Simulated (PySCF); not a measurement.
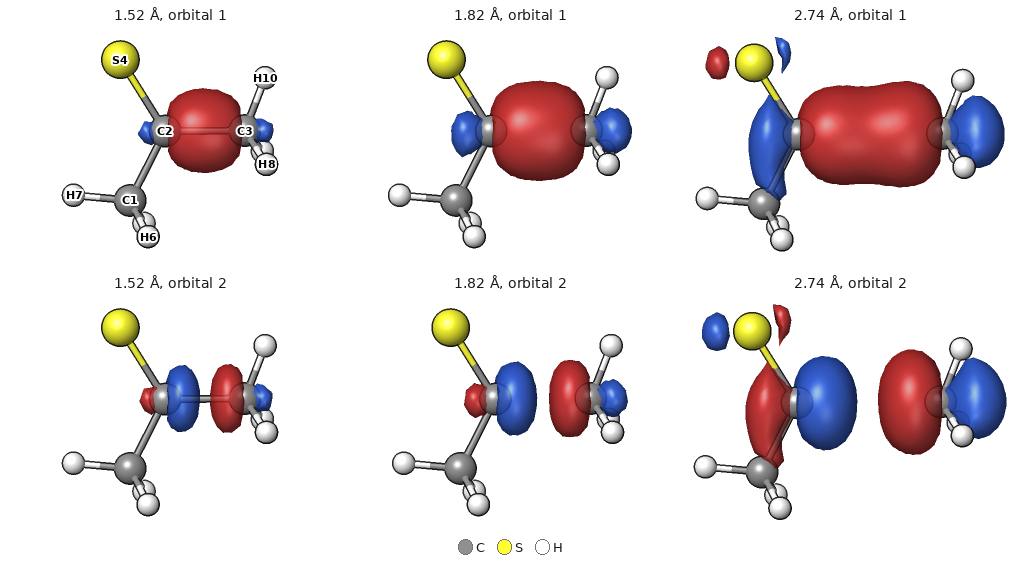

Figure 1: C₃H₆S, SMILES `CC(C)=S`. Rigid stretch of the C2–C3 bond. The two CASSCF(2,2) natural orbitals nearest half filling (orbital 1 the more occupied).

Method: 6-31+G* basis; geometry: GFN2-xTB; program: PySCF. No frequency check shows the geometry to be a minimum. GFN2-xTB bond lengths at metals and heavier atoms can be off by up to 0.1 Å and shapes distorted, which carries into these values.

Coordinates in Å:

```
C1       1.0484    1.2670    0.0003
C2       0.2659   -0.0000    0.0004
C3       1.0483   -1.2671   -0.0005
S4      -1.3579    0.0000   -0.0000
H5       1.6934    1.3087    0.8788
H6       1.6932    1.3094   -0.8781
H7       0.3887    2.1304   -0.0018
H8       1.6932   -1.3088   -0.8790
H9       1.6933   -1.3092    0.8779
H10      0.3885   -2.1304    0.0017
```

How do the occupations change along the stretch?

Answer. 1.52 Å: 1.98 and 0.02; 1.82 Å: 1.96 and 0.04; 2.74 Å: 1.64 and 0.36. At the longest distance computed (4.26 Å) they are 1.09 and 0.91, and the effective number of unpaired electrons is 2.0.

UHF's ⟨S²⟩ passes 1 along the scan (up to 1.34), so it also polarises electrons outside the stretched bond; its energy lowering isn't due to that bond alone.

UHF already breaks spin symmetry near equilibrium here (⟨S²⟩ = 0.13 at 1.52 Å), for reasons apart from this bond.

How much energy does the stretch cost?

Answer. By CASSCF, 4.1 eV from the lowest point of the scan (1.52 Å) to 4.26 Å; RHF gives 7.7 eV from its own lowest point. The fragments aren't relaxed and dynamic correlation is missing, so this isn't a bond dissociation energy.

Cost of the run: 3.9 min on 1 thread of Arm Neoverse V2, with other jobs on the host, peak memory 0.37 GiB.
